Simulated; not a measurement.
Ligand exchange: C3H9BO2 + C3H6O2 → C2H7BO3 + C4H8O

Species: C3H9BO2 (boronic acid, methyl-, dimethyl ester) `COB(C)OC`, singlet; C3H6O2 (propionic acid) `CCC(=O)O`, singlet; C2H7BO3 `COB(O)OC`, singlet; C4H8O `CCC(C)=O`, singlet. The partners trade CH3 for OH: B–CH3 and C–OH bonds give way to B–OH and C–CH3.

Shapes, held fixed at every level: PBE0-D4/def2-TZVP. Flexible molecules stand in one conformer, not always the lowest. Programs: an electronic-structure code. Electronic energies: no zero-point or thermal term.

```tsv
level	kind	ΔE (kJ/mol)	less CCSD(T)/CBS estimate
HF/def2-TZVPP	Hartree–Fock	-76.6	-8.2
PBE-D4/def2-TZVPP	GGA	-51.3	+17.1
r2SCAN-D4/def2-TZVPP	meta-GGA	-56.3	+12.1
B3LYP-D4/def2-TZVPP	global hybrid	-63.5	+4.9
wB97M-V/def2-TZVPP	range-separated hybrid	-61.1	+7.3
B2PLYP/def2-TZVPP	double hybrid	-64.6	+3.8
CCSD/def2-TZVPP	coupled cluster or CI	-69.3	-0.9
CCSD(T)/CBS estimate	coupled cluster or CI	-68.4	0.0
```

The highest level, CCSD(T)/CBS estimate, gives ΔE = -68.4 kJ/mol; the levels span -76.6 to -51.3. The column of differences is taken from that level and isn't an error. No measured value is set beside it here. The CBS estimate extrapolates MP2 from def2-TZVPP and def2-QZVPP and adds CCSD(T) − MP2 in the triple-zeta set, cores frozen.

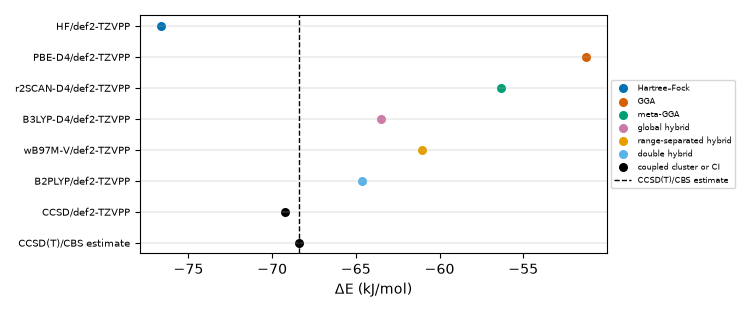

The values of the table, level by level.

Run times: 25 of the runs behind this (inputs of 11 to 15 atoms) took 2 s to 2.7 min of wall time each (median 4.2 s), on 2 to 4 threads of various AMD EPYC and Arm Neoverse processors, plus one NVIDIA H100 GPU for 12 of the runs. The hosts and some GPUs were shared, and the program was a development build.
